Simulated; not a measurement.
## Electronic structure of H7NSi2···H2 in real space

```
atom    x (Å)    y (Å)    z (Å)
  Si  -0.0752   0.1376   0.1422
   N  -0.0475   0.3151   1.9178
   H  -0.7765  -0.1186   2.4680
   H   0.8328   0.3056   2.4106
  Si   2.1028   0.1483  -0.7212
   H   2.5892  -1.2401  -0.9624
   H   2.1438   0.8878  -2.0147
   H   3.0546   0.8090   0.2208
   H  -0.8419   1.2693  -0.4598
   H  -0.7715  -1.1071  -0.3028
   H   0.9960  -2.1607   0.9869
   H   0.8185  -1.7482   1.5365
```

Not at a stationary point (largest force 1.7 eV/Å).

These are results of RKS PBE0-D4/6-31G* in the program, not measurements.

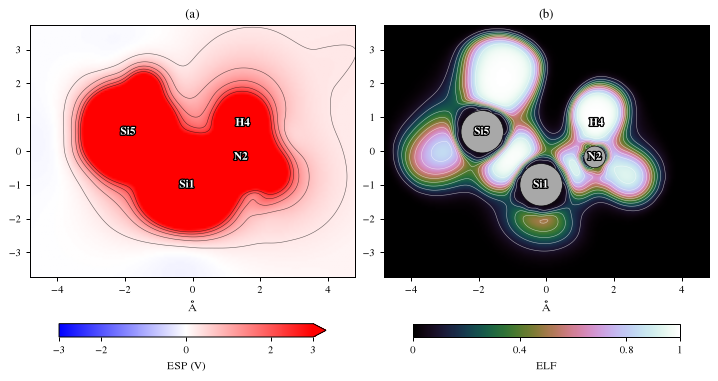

Figure 1. (a) electrostatic potential; (b) electron localisation function on the plane of atoms N2, Si1 and Si5. Grey discs cover the atomic cores in the ELF map.

Question: Read the bonding off the picture.

Answer: The plane passes through Si, N and H nuclei. Si–N (1.78 Å): the ELF peaks at about 0.90 between the atoms (a shared but strongly polarised pair). Si–Si (2.34 Å): the ELF peaks at about 1 between the atoms (localised, covalent bonding). N–H (1.01 Å): the ELF climbs to about 1 towards the hydrogen, as it does in any bond to H (an ordinary covalent bond to hydrogen). The potential has no marked negative region in this plane.

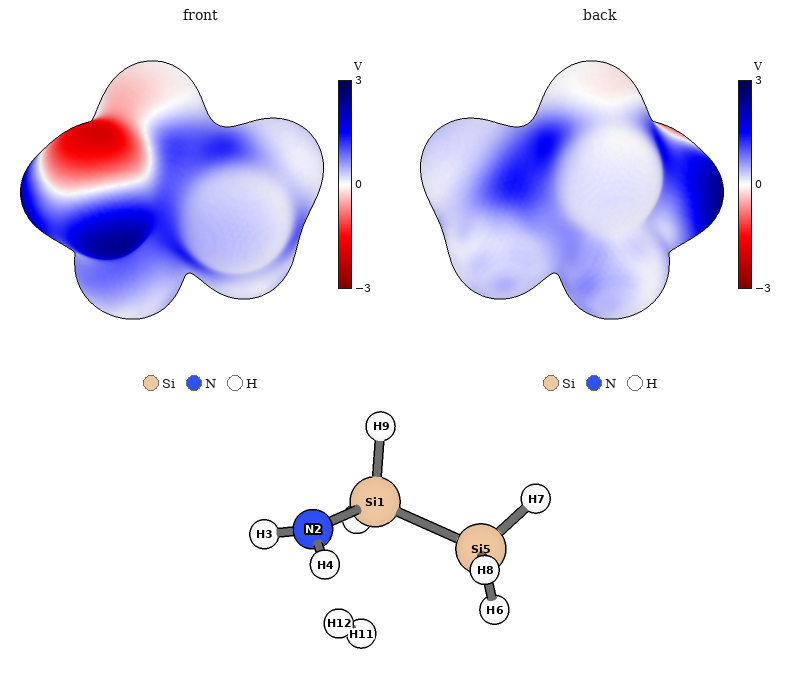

Figure 2. The molecular electrostatic potential painted on the density surface at 0.004 e/bohr³, seen from the front and from behind; the colour scale runs from red (negative) to blue (positive). The bare structure is drawn below in the same view.

Question: Which sites attract a positive test charge, and which a negative one?

Answer: A positive charge is drawn to the negative regions and a negative charge to the positive ones. The most negative region (about −1.8 V) lies over N2, the most positive (about +2.4 V) over H3 and H4. N2 is the likeliest acceptor of a hydrogen bond.

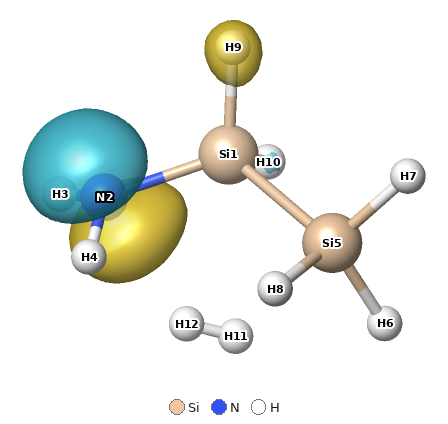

Figure 3. The HOMO at ±0.2 Å⁻³ᐟ² (yellow and cyan are the two phases), seen at a tilt.

Question: What is the character of this orbital?

Answer: Its weight (Hirshfeld) is mainly on N2 (about 65 %). Its energy is −7.03 eV.

Time and hardware: the PBE0-D4/6-31G* relaxation behind this (12 atoms in its input) needed 23 s on one thread of Arm Neoverse V2, with a peak memory of 0.14 GiB. Launch command: `dft run input.yaml --threads 1 --pin off --max-ram 2048MiB --backend cpu --events-out ev --progress --plain --runs-dir out`. The host was shared, so the time is rough. The program was a development build.
